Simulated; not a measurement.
```sh
dft run in.yaml --threads 2 --pin off --events-out ev --progress --plain --max-ram 4352MiB
```

```yaml
crystal:
  periodic: [false, false, false]
  atoms:
    - {symbol: B, position_ang: [-0.751238, -0.071446, -0.798964]}
    - {symbol: C, position_ang: [0.746056, -0.240244, 1.084286]}
    - {symbol: C, position_ang: [0.415876, 0.494821, 0.025345]}
    - {symbol: C, position_ang: [0.979455, -1.018774, 2.071146]}
    - {symbol: H, position_ang: [0.956398, 1.416745, -0.202820]}
    - {symbol: H, position_ang: [-1.871896, 0.235595, -0.524531]}
    - {symbol: H, position_ang: [-0.528769, -0.833591, -1.690657]}
basis:
  gaussian: {orbitals: def2-TZVPP}
hamiltonian: {xc: {name: B3LYP}, dispersion: d4}
```

Work out the structure from the coordinates.

Formula C₃H₃B. The point group is Cs. Coordination: 1 B trigonal planar; 1 C linear; 1 C trigonal planar.

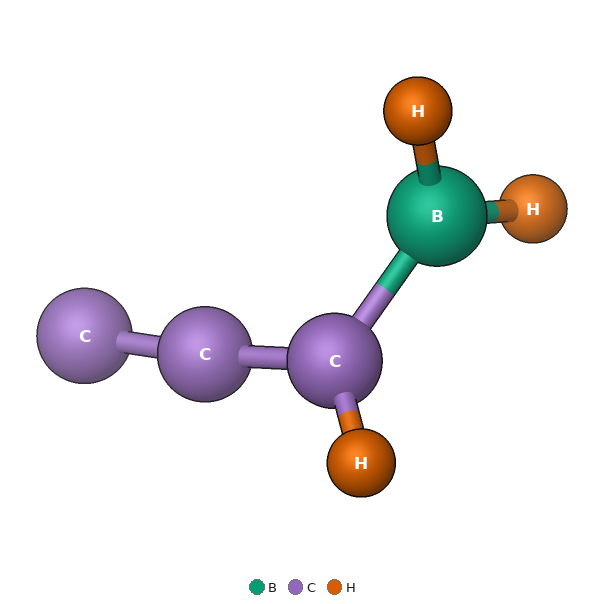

Cost: the B3LYP-D4/def2-TZVPP run behind this (7 atoms in its input) took 2.2 s of wall time on 2 threads of Arm Neoverse V1. The host was shared, and the program was a development build.
